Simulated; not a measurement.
# One crystal, many levels of theory: GaAs (4H polytype) (P6_3mc)

Wanted: a ladder of band gaps for GaAs (4H polytype) (P6_3mc), cheapest first.

Method: density functionals, hybrids and G0W0, plane waves, PAW.

In doubt: masses and optical values from hybrid runs of this build are listed as unsure (step 6), which bears on the screening that GW takes from such a start.

## (1) The starting structure

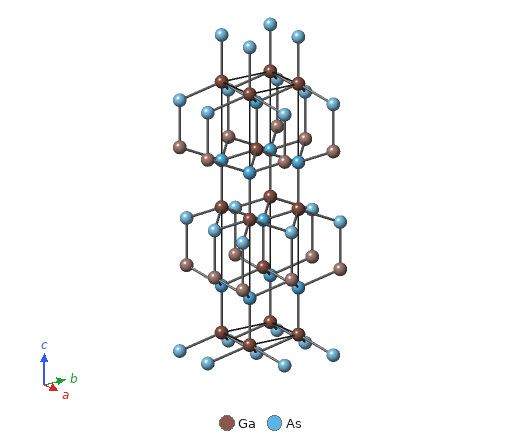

The cell as given, slightly off an axis (gallium brown, arsenic blue). Some periodic images of atoms are drawn too.

The structure was relaxed with PBEsol. This is not the form that GaAs usually takes at ambient conditions. The runs that relaxed it are not among those shown.

## (2) PBEsol on the 6×6×2 mesh

The cheap functional maps the bands first; the places of the edges decide which points the dearer methods must see.

This step: DFT, PBEsol, plane waves, PAW; PAW set soft_1.

input.yaml

```yaml
crystal:
  lattice:
    - [3.9962242475, 0.0, 0.0]
    - [-1.9981121237, 3.4608317175, 0.0]
    - [0.0, 0.0, 13.0929562395]
  atoms:
    - { symbol: Ga, position: [0.0, 0.0, 0.0003025192] }
    - { symbol: Ga, position: [0.3333333333, 0.6666666667, 0.249807979] }
    - { symbol: Ga, position: [0.0, 0.0, 0.5003025192] }
    - { symbol: Ga, position: [0.6666666667, 0.3333333333, 0.749807979] }
    - { symbol: As, position: [0.0, 0.0, 0.1870754393] }
    - { symbol: As, position: [0.3333333333, 0.6666666667, 0.4378140625] }
    - { symbol: As, position: [0.0, 0.0, 0.6870754393] }
    - { symbol: As, position: [0.6666666667, 0.3333333333, 0.9378140625] }
kpoints:
  mp_grid: { grid: [6, 6, 2] }
  band_path:
    path:
      - [[0.0, 0.0, 0.0], [0.5, 0.0, 0.0], [0.33333333, 0.33333333, 0.0], [0.0, 0.0, 0.0], [0.0, 0.0, 0.5], [0.5, 0.0, 0.5], [0.33333333, 0.33333333, 0.5], [0.0, 0.0, 0.5]]
      - [[0.5, 0.0, 0.5], [0.5, 0.0, 0.0]]
      - [[0.33333333, 0.33333333, 0.5], [0.33333333, 0.33333333, 0.0]]
    npoints: 10
hamiltonian:
  xc: pbesol
  pseudopotentials: { kind: paw, paw: { folder: soft_1 }, xc_functional: pbe }
scf:
  occupations: { method: fermi_dirac, width: 0.02 }
  n_extra_bands: 6
output:
  eigenvalues: true
  write_density: true
  write_potential: true
  elf: true
  volumetric_format: npy
```

The run is started by

```console
$ dft run input.yaml --threads 8 --pin off --max-ram 17510MiB --backend cpu --events-out ev --progress --plain --runs-dir out
```

Numbers of over 12 decimals in the logs are rounded to 6 here.

Output:

```text
scf.n_extra_bands = 6 over 56 filled bands (N_el = 112.0): the run solves 62 bands
Engine: dft, aarch64-unknown-linux-gnu
Pseudopotentials: kind: paw
Pseudopotential: Ga, paw, valence charge 13, recommended cutoff 420 eV (normal), soft_1/Ga.paw
Pseudopotential: As, paw, valence charge 15, recommended cutoff 420 eV (normal), soft_1/As.paw
Functional definition: PBEsol
  exchange = pbesol_x
  correlation = pbesol_c
Crystal: 8 atoms, lattice volume = 181.079 Å³
Basis set: ecut = 420 eV, 3547 PW (Γ)
Bands: 62, of which v1, the nominal top of the filled ones, is band 56 counted from 1 (55 counted from 0)
Symmetry: 12 space group operations
Space group: P63mc (ITA 186), of the structure as read, at distance tolerance 5.7e-5 Å
k-points: 14 of 72
Non-local potential: Ga, projectors of the file, l = 0: 2, l = 1: 2, l = 2: 3, l = 3: 1
Non-local potential: As, projectors of the file, l = 0: 2, l = 1: 2, l = 2: 3, l = 3: 1
PAW form: soft (Blöchl's): semilocal exchange-correlation on the pseudo side does not see the compensation charge
PAW frozen core: Ga, regenerated for the run's functional, and the local potential with it (the file was generated under x = pbe(κ = 0.804, μ = 0.219515), c = pbe(β = 0.066725))
PAW frozen core: As, regenerated for the run's functional, and the local potential with it (the file was generated under x = pbe(κ = 0.804, μ = 0.219515), c = pbe(β = 0.066725))
PAW one-centre angular grid: Ga, 590 points (default); XC on 64 Gauss nodes
PAW one-centre angular grid: As, 590 points (default); XC on 64 Gauss nodes
Initial density: superposition of atomic densities (chi_scale 0.1, normalization cell, long waves kept (reshape's long-wave potential 0.00 eV rms))
Initial wavefunctions: pseudopotential atomic-orbital guess
Functional: x = pbesol(κ = 0.804, μ = 0.123457), c = pbesol(β = 0.046)
SCF iter   1: F=—  HF=-34227.848229 eV  |F-HF|=—  |Δ(HF+E_count)|=         —  Δρ=4.31e-2  dr2=1.88e0  ethr=3.10e-3  ⟨swp⟩=6.0  Hψ=2958  notcnv=0
preconditioner: auto → Resta (q_TF=auto, 2.518 Å⁻¹)  ε∞=4.0  [insulator: Δε(μ)=0.494 eV  Ē_g=13.579 eV  σ=0.020 eV  W_gap=1.00  n_scr=52 (ndim 8)  ℏωp=23.4 eV  f_vac=0.009  D(μ)=0.00/eV (n_scr^D=0)  ε∞_Penn≈4.0]
SCF iter   2: F=—  HF=-34227.565154 eV  |F-HF|=—  |Δ(HF+E_count)|=   2.83e-1  Δρ=2.38e-2  dr2=6.83e-1  ethr=1.67e-3  ⟨swp⟩=2.0  Hψ=1111  notcnv=0  defer=23
SCF iter   3: F=—  HF=-34227.391345 eV  |F-HF|=—  |Δ(HF+E_count)|=   1.74e-1  Δρ=2.48e-3  dr2=1.77e-2  ethr=6.10e-4  ⟨swp⟩=3.1  Hψ=1411  notcnv=0  defer=23
SCF iter   4: F=—  HF=-34227.386506 eV  |F-HF|=—  |Δ(HF+E_count)|=   4.84e-3  Δρ=2.15e-3  dr2=6.59e-3  ethr=1.58e-5  ⟨swp⟩=2.6  Hψ=1611  notcnv=0  defer=23
SCF iter   5: F=—  HF=-34227.388152 eV  |F-HF|=—  |Δ(HF+E_count)|=   1.65e-3  Δρ=9.28e-4  dr2=1.60e-3  ethr=5.89e-6  ⟨swp⟩=2.0  Hψ=1363  notcnv=0  defer=23
SCF iter   6: F=—  HF=-34227.388556 eV  |F-HF|=—  |Δ(HF+E_count)|=   4.05e-4  Δρ=3.65e-4  dr2=1.97e-4  ethr=1.43e-6  ⟨swp⟩=2.0  Hψ=1660  notcnv=0  defer=23
SCF iter   7: F=—  HF=-34227.388615 eV  |F-HF|=—  |Δ(HF+E_count)|=   5.88e-5  Δρ=6.95e-5  dr2=8.70e-6  ethr=1.75e-7  ⟨swp⟩=2.0  Hψ=1348  notcnv=0  defer=23
SCF iter   8: F=—  HF=-34227.388641 eV  |F-HF|=—  |Δ(HF+E_count)|=   2.58e-5  Δρ=1.59e-5  dr2=5.24e-7  ethr=7.77e-9  ⟨swp⟩=2.0  Hψ=1377  notcnv=0  defer=23
SCF iter   9: F=-34227.388642 eV  HF=-34227.388642 eV  |F-HF|=4.12e-8  |Δ(HF+E_count)|=   9.99e-7  Δρ=5.30e-6  dr2=4.75e-8  ethr=8.93e-11  ⟨swp⟩=8.5  Hψ=3065  notcnv=0
SCF 1 converged in 9 iterations: F = -34227.388642 eV  dr2 = 4.75e-8
[...]
NSCF: frozen V_eff on 93 k-points
SCF converged after 9 iterations
Free energy (F): -34227.388642 eV
Harris-Foulkes:  -34227.388642 eV  (|F-HF|=4.12e-8)
Internal energy: -34227.388641 eV  (E = F + TS)
E sigma→0 (E₀):  -34227.388642 eV
Entropy (-TS):   -0.000000 eV (-0.000 meV/atom)
Fermi energy:    8.039546 eV
--- Per-component energies (eV) ---
  E_band       = -1296.396100
  E_kinetic    = 839.545649
  E_local      = -14668.484219  (includes V_loc(G=0)·N_el)
  E_nonlocal   = -1936.061082
  E_hartree    = 8534.989046
  E_xc         = -531.536117
  E_vxc        = -519.554262  (∫ρ·V_xc dr)
  E_paw        = -15693.109492  (= ΣΔE_a)
  E_vpaw       = -2081.818278  (= ΣTr[D̂ρ^β])
  E_aug_tail   = -0.000988  (compensation charges beyond the density's cutoff)
  E_ewald      = -10780.049077
  E_core_change = 7.317637  (= ΣΔE_core)
  E_smearing   = -0.000000  (= −TS)
  E_closure    = 0.000000  (closes the sum)
  Σ components = -34227.388642   (vs F -34227.388642, Δ=0.00e0)
--- Band table (eV; the first three rows and the last of 14) ---
  k-point 0: bands = [... 52 lower, 7.1417, 7.7316, 7.8129, 7.8129, 8.2522, 8.5778, 9.0369, 9.3438, ... 2 higher]
  k-point 1: bands = [... 52 lower, 7.5751, 7.5751, 7.5751, 7.5751, 8.7318, 8.7318, 9.4448, 9.4448, ... 2 higher]
  k-point 2: bands = [... 52 lower, 6.6608, 6.6739, 7.3388, 7.4743, 9.6754, 9.8380, 10.0611, 10.5871, ... 2 higher]
  k-point 13: bands = [... 52 lower, 5.3718, 5.3718, 5.6976, 5.6976, 9.9194, 9.9194, 11.1347, 11.1347, ... 2 higher]
```

Wall time 6.5 s (8 threads of Arm Neoverse V2, shared host); peak memory 1.2 GiB.

Numbers from this step:

```yaml
filled_bands: 56
gap: 0.4393 eV
valence_top_at: Γ
conduction_bottom_at: Γ
least_direct_gap: 0.4393 eV
```

The gap is direct, at Γ.

## (3) PBEsol+SOC on the 6×6×2 mesh

The many-body steps leave out spin-orbit coupling, so its effect is taken from a two-component run, with twice the bands.

This step: DFT, PBEsol with spin-orbit coupling, plane waves, PAW; PAW set soft_1.

input.yaml

```yaml
crystal:
  lattice:
    - [3.9962242475, 0.0, 0.0]
    - [-1.9981121237, 3.4608317175, 0.0]
    - [0.0, 0.0, 13.0929562395]
  atoms:
    - { symbol: Ga, position: [0.0, 0.0, 0.0003025192] }
    - { symbol: Ga, position: [0.3333333333, 0.6666666667, 0.249807979] }
    - { symbol: Ga, position: [0.0, 0.0, 0.5003025192] }
    - { symbol: Ga, position: [0.6666666667, 0.3333333333, 0.749807979] }
    - { symbol: As, position: [0.0, 0.0, 0.1870754393] }
    - { symbol: As, position: [0.3333333333, 0.6666666667, 0.4378140625] }
    - { symbol: As, position: [0.0, 0.0, 0.6870754393] }
    - { symbol: As, position: [0.6666666667, 0.3333333333, 0.9378140625] }
kpoints:
  mp_grid: { grid: [6, 6, 2] }
  band_path:
    path:
      - [0.0, 0.0, 0.0]
      - [0.5, 0.0, 0.0]
      - [0.33333333, 0.33333333, 0.0]
      - [0.0, 0.0, 0.5]
      - [0.5, 0.0, 0.5]
      - [0.33333333, 0.33333333, 0.5]
    npoints: 1
hamiltonian:
  xc: pbesol
  pseudopotentials: { kind: paw_fr, paw: { folder: soft_1 }, xc_functional: pbe }
scf:
  occupations: { method: fermi_dirac, width: 0.02 }
  n_extra_bands: 12
magnetization:
  noncollinear: true
  spin_orbit: true
output:
  eigenvalues: true
```

Output:

```text
[...]
non-collinear run that drives no moment, with spin-orbit: no starting moment large enough to seed its density (crystal.atoms[].spin), no starting occupations that ask for one, no magnetisation constraint and no magnetic field, so the semilocal B_xc is pinned to zero
Crystal: 8 atoms, lattice volume = 181.079 Å³
Basis set: ecut = 420 eV, 3547 PW (Γ)
Bands: 124, of which v1, the nominal top of the filled ones, is band 112 counted from 1 (111 counted from 0)
Symmetry: 12 space group operations + 12 with time reversal
[...]
k-points: 14 of 72
Projection manifold: j_resolved (fully-relativistic pseudo-atomic orbitals)
[...]
SCF iter   1: F=—  HF=-34228.633944 eV  |F-HF|=—  |Δ(HF+E_count)|=         —  Δρ=4.33e-2  dr2=1.89e0  dr2_m=0.00e0 (ungated)  ethr=3.10e-3  |M|=0.00e0 ∫|m|=0.00e0 μB  |m|>n=0.0e0 m-floor=0.0e0 τ_xc=0.0e0  β_m=0.30  ⟨swp⟩=6.4  Hψ=7741  notcnv=0
[...]
site 3: m = (+0.0000, +0.0000, +0.0000) μB, |m| = 0.0000 μB  (R = 1.01 Å)
  site 4: m = (+0.0000, +0.0000, +0.0000) μB, |m| = 0.0000 μB  (R = 1.01 Å)
  site 5: m = (+0.0000, +0.0000, +0.0000) μB, |m| = 0.0000 μB  (R = 1.01 Å)
  site 6: m = (+0.0000, +0.0000, +0.0000) μB, |m| = 0.0000 μB  (R = 1.01 Å)
  site 7: m = (+0.0000, +0.0000, +0.0000) μB, |m| = 0.0000 μB  (R = 1.01 Å)
Free energy (F): -34228.175359 eV
[...]
Internal energy: -34228.175356 eV  (E = F + TS)
E sigma→0 (E₀):  -34228.175357 eV
Entropy (-TS):   -0.000003 eV (-0.000 meV/atom)
Fermi energy:    8.089958 eV
[...]
--- Band table (eV; the first three rows and the last of 14) ---
  k-point 0: bands = [... 108 lower, 7.8731, 7.8731, 7.9244, 7.9244, 8.2540, 8.2540, 8.5780, 8.5780, ... 8 higher]
  k-point 1: bands = [... 108 lower, 7.6834, 7.6834, 7.6834, 7.6834, 8.7316, 8.7316, 8.7316, 8.7316, ... 8 higher]
  k-point 2: bands = [... 108 lower, 7.2798, 7.2994, 7.5196, 7.5241, 9.6556, 9.6912, 9.8189, 9.8540, ... 8 higher]
  k-point 13: bands = [... 108 lower, 5.6831, 5.6831, 5.7120, 5.7120, 9.9100, 9.9100, 9.9268, 9.9268, ... 8 higher]
[key lines of the parts left out:]
SCF converged after 10 iterations
Magnetization: |M| = 0.0000 μB,  M = (+0.0000, +0.0000, +0.0000) μB
```

It took 21 s on 8 threads; peak memory 3.5 GiB; 2.7 min of CPU time.

This step gave:

| Quantity | Value |
| --- | --- |
| gap | 0.3296 eV |
| valence top at | Γ |
| conduction bottom at | Γ |
| least direct gap | 0.3296 eV |

The gap stands −0.11 eV against PBEsol.

## (4) HSE06 on the 6×6×2 mesh

The screened hybrid is the usual rung above semilocal functionals: a quarter of exact exchange, cut off beyond a few ångström.

This step: DFT, HSE06, plane waves, PAW; PAW set soft_1.

input.yaml: that of step 3 with these lines changed.

```diff
@@ -26,10 +26,7 @@
 hamiltonian:
-  xc: pbesol
-  pseudopotentials: { kind: paw_fr, paw: { folder: soft_1 }, xc_functional: pbe }
+  xc: hse06
+  pseudopotentials: { kind: paw, paw: { folder: soft_1 } }
 scf:
-  occupations: { method: fermi_dirac, width: 0.02 }
-  n_extra_bands: 12
-magnetization:
-  noncollinear: true
-  spin_orbit: true
+  occupations: { method: fixed }
+  n_extra_bands: 6
 output:
```

Output:

```text
[...]
davidson cushion auto → on  (no smearing: the cushion is to keep the highest requested band from converging to the state above it; pin scf.eigensolver.cushion to override)
Crystal: 8 atoms, lattice volume = 181.079 Å³
Basis set: ecut = 420 eV, 3547 PW (Γ)
Bands: 62, of which v1, the nominal top of the filled ones, is band 56 counted from 1 (55 counted from 0)
[... 1 set-up line as in the run before ...]
[...]
k-points: 14 of 72
[...]
Fermi energy:    7.540940 eV
[...]
--- Band table (eV; the first three rows and the last of 14) ---
  k-point 0: bands = [... 52 lower, 6.8234, 7.4638, 7.5409, 7.5409, 8.9510, 9.1237, 9.6146, 9.9513, ... 2 higher]
  k-point 1: bands = [... 52 lower, 7.2897, 7.2897, 7.2897, 7.2897, 9.2888, 9.2888, 10.0582, 10.0582, ... 2 higher]
  k-point 2: bands = [... 52 lower, 6.3088, 6.3230, 7.0563, 7.1790, 10.2574, 10.3895, 10.6249, 11.1920, ... 2 higher]
  k-point 13: bands = [... 52 lower, 4.9376, 4.9376, 5.2675, 5.2675, 10.4048, 10.4048, 11.7576, 11.7576, ... 2 higher]
[key lines of the parts left out:]
Free energy (F): -34566.385324 eV
```

It took 84 s on 8 threads; peak memory 4.4 GiB; 9.8 min of CPU time.

Numbers from this step:

```
gap                  : 1.410 eV
valence top at       : Γ
conduction bottom at : Γ
least direct gap     : 1.410 eV
```

The gap stands +0.97 eV against PBEsol.

## (5) G0W0@PBEsol, 6×6×2 mesh, 540 empty bands, screening to 120 eV, PAW set soft_1 files

Now the one-shot GW correction: screening in the RPA, then the self-energy of the levels asked for. This step takes PAW set soft_1 files.

This step: G0W0 on PBEsol, plane waves, PAW; PAW set soft_1.

input.yaml: that of step 4 with these lines changed.

```diff
@@ -16,18 +16,12 @@
   mp_grid: { grid: [6, 6, 2] }
-  band_path:
-    path:
-      - [0.0, 0.0, 0.0]
-      - [0.5, 0.0, 0.0]
-      - [0.33333333, 0.33333333, 0.0]
-      - [0.0, 0.0, 0.5]
-      - [0.5, 0.0, 0.5]
-      - [0.33333333, 0.33333333, 0.5]
-    npoints: 1
 hamiltonian:
-  xc: hse06
-  pseudopotentials: { kind: paw, paw: { folder: soft_1 } }
+  xc: pbesol
+  pseudopotentials: { kind: paw, paw: { folder: soft_1 }, xc_functional: pbe }
 scf:
   occupations: { method: fixed }
-  n_extra_bands: 6
-output:
-  eigenvalues: true
+gw:
+  n_empty_bands: 540
+  ecut_chi: 120.0
+  qp_bands: [v2, c2]
+  qp_kpoints: band_edges
+  screening: { model: contour_deformation }
```

Output:

```text
[...]
Crystal: 8 atoms, lattice volume = 181.079 Å³
Basis set: ecut = 420 eV, 3547 PW (Γ)
Bands: 68, of which v1, the nominal top of the filled ones, is band 56 counted from 1 (55 counted from 0)
[... 1 set-up line as in the run before ...]
[...]
k-points: 14 of 72
[...]
12    58     10.6982    -8.5301    -4.1672   -12.8616  0.7445    10.8641    10.8624  root
    13    55      5.6976   -15.6860     1.7460   -13.4951  0.7249     5.2297     5.2527  root ?
    13    56      5.6976   -15.6860     1.7460   -13.4951  0.7249     5.2297     5.2527  root ?
    13    57      9.9195    -7.4555    -3.8954   -11.4370  0.7567    10.0059    10.0055  root
    13    58      9.9195    -7.4555    -3.8954   -11.4370  0.7567    10.0059    10.0055  root
[key lines of the parts left out:]
SCF converged after 9 iterations
Free energy (F): -34227.388642 eV
Fermi energy:    7.812898 eV
```

The job ended after 16 min (8 threads; peak memory 8.5 GiB).

This step gave:

- bands summed: 596
- RPA ε∞ on this mesh (eigenvalues): 38.91, 54.79, 54.79
- plane waves in the screening matrix: 563
- G0W0 gap on the mesh: 1.228 eV
- k of the valence top: 0, 0, 0
- k of the conduction bottom: 0, 0, 0
- starting gap on the mesh: 0.4393 eV
- least direct G0W0 gap on the computed points: 1.228 eV

The gap on the mesh goes from 0.44 eV to 1.23 eV, a correction of +0.79 eV. Between the two edge states, bare exchange in place of the xc potential would open the gap by 5.43 eV, and correlation takes back 4.64 eV.

## (6) G0W0@HSE06, 6×6×2 mesh, 540 empty bands, screening to 120 eV, PAW set soft_1 files

The same correction from a different start measures what one shot leaves open.

This step: G0W0 on HSE06, plane waves, PAW; PAW set soft_1.

input.yaml: that of step 5 with these lines changed.

```diff
@@ -17,4 +17,4 @@
 hamiltonian:
-  xc: pbesol
-  pseudopotentials: { kind: paw, paw: { folder: soft_1 }, xc_functional: pbe }
+  xc: hse06
+  pseudopotentials: { kind: paw, paw: { folder: soft_1 } }
 scf:
```

Output:

```text
[...]
Crystal: 8 atoms, lattice volume = 181.079 Å³
Basis set: ecut = 420 eV, 3547 PW (Γ)
Bands: 68, of which v1, the nominal top of the filled ones, is band 56 counted from 1 (55 counted from 0)
[... 1 set-up line as in the run before ...]
[...]
k-points: 14 of 72
[...]
SCF iter   1: F=—  HF=-34559.279273 eV  |F-HF|=—  |Δ(HF+E_count)|=         —  Δρ=4.33e-2  dr2=1.74e0  ethr=1.00e-1  ⟨swp⟩=5.6  Hψ=2662  notcnv=0
[...]
1    57      9.2888    -9.4130    -3.6346   -13.0696  0.8021     9.3108     9.3108  root
     1    58      9.2888    -9.4130    -3.6346   -13.0696  0.8021     9.3108     9.3108  root
[...]
13    55      5.2675   -15.7031     1.5939   -13.8857  0.7738     5.0432     5.0440  root
    13    56      5.2675   -15.7031     1.5939   -13.8857  0.7738     5.0432     5.0440  root
    13    57     10.4048    -7.0684    -3.7292   -10.6661  0.8028    10.2736    10.2733  root
    13    58     10.4048    -7.0684    -3.7292   -10.6661  0.8028    10.2736    10.2733  root
[key lines of the parts left out:]
Free energy (F): -34566.385324 eV
Fermi energy:    7.540942 eV
```

Elapsed: 19 min, on 8 threads; peak memory 5.9 GiB; 2.4 h of CPU time.

This step gave:

```
bands summed                                 : 596
RPA ε∞ on this mesh (eigenvalues)            : 9.972, 11.23, 11.23
plane waves in the screening matrix          : 563
G0W0 gap on the mesh                         : 1.776 eV
k of the valence top                         : 0, 0, 0
k of the conduction bottom                   : 0, 0, 0
starting gap on the mesh                     : 1.410 eV
least direct G0W0 gap on the computed points : 1.776 eV
```

Against the run with 6×6×2 mesh, 540 empty bands, screening to 120 eV, PAW set soft_1 files on PBEsol, the gap moves by +0.55 eV, while the start moved by +0.97 eV.

## (7) The ladder

Times are wall times on 8 threads of Arm Neoverse V2, shared host, good to a factor of about two. G0W0 rows are gaps on the mesh, lowered by the amount that the mesh misses the start's edges, a rough step that assumes the same correction there, and left as they are where G0W0 moved an edge. Each GW time includes its own self-consistent start, and the row with a band path holds that path's cost.

```tsv
level	mesh	empty bands, cutoff	gap (eV)	least direct gap (eV)	time
PBEsol	6×6×2	-	0.44	0.44	6.5 s
PBEsol+SOC	6×6×2	-	0.33	0.33	21 s
HSE06	6×6×2	-	1.41	1.41	84 s
G0W0@PBEsol	6×6×2	540, 120 eV	1.23	-	16 min
G0W0@HSE06	6×6×2	540, 120 eV	1.78	-	19 min
```

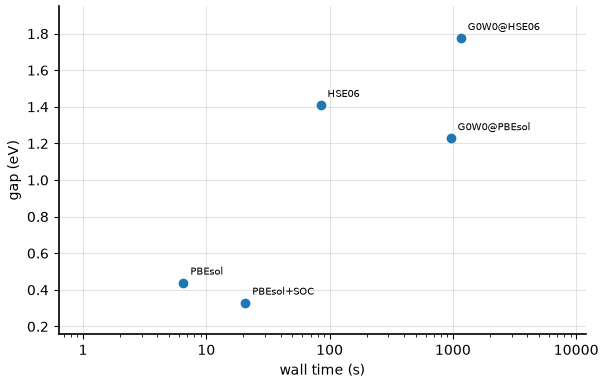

Gap against wall time for each level.

## (8) Results

| Item | Value |
| --- | --- |
| PBEsol | 0.44 eV |
| PBEsol+SOC | 0.33 eV |
| HSE06 | 1.41 eV |
| G0W0@PBEsol | 1.23 eV (596 bands) |
| G0W0@HSE06 | 1.78 eV (596 bands) |
| how G0W0 is read | gap on the mesh, lowered by the amount that the mesh misses the start's edges, a rough step that assumes the same correction there |
| known limits | not at the basis limit; mesh may overstate the screening; no spin-orbit coupling; coarse k mesh |

In words: The lowest rung within 0.25 eV of G0W0@PBEsol is HSE06 (1.41 eV), though that yardstick moves with the start of G0W0. Of the functionals, HSE06 lies nearest G0W0@PBEsol (+0.18 eV), at 0.088 times its time. The G0W0 values span 0.55 eV over their starting points, which themselves span 0.97 eV. Spin-orbit coupling changes the PBEsol gap by −0.11 eV; only rows marked SOC hold it. Bands and cutoff are finite, so the gap is not at the basis limit. The miss can reach some tenths of an eV and take either sign; the mesh is an error of its own. The 6×6×2 mesh is coarse for this cell (its supercell is 24 Å along the shortest edge). The RPA ε∞ on it, from the PBEsol start, is 38.91 and 54.79; such meshes misread the long-range screening, most where the gap is narrow. For the PBEsol start: The RPA ε∞ on this mesh reaches over 25; with a narrow direct gap a coarse mesh can overstate it, and the correction is then too small.

[Paths, hosts, dates, memory and timing lines, banners, echoed tables and standing remarks are left out of the program output.]

[Logs are printed without paths, hosts, clocks, repeated set-up lines and the standing remarks that a program may print on its own settings, such as how far it seeks lower states.]

[Runs of the session that timed out or met a known fault of the program may be left out.]

[Cells called generated may have been cut or substituted from an entry of the Crystallography Open Database or the Materials Project.]

[Hosts, paths, dates, database ids (printed as entryN), source tags and the programs' standing remarks are cut or masked in the printed files.]
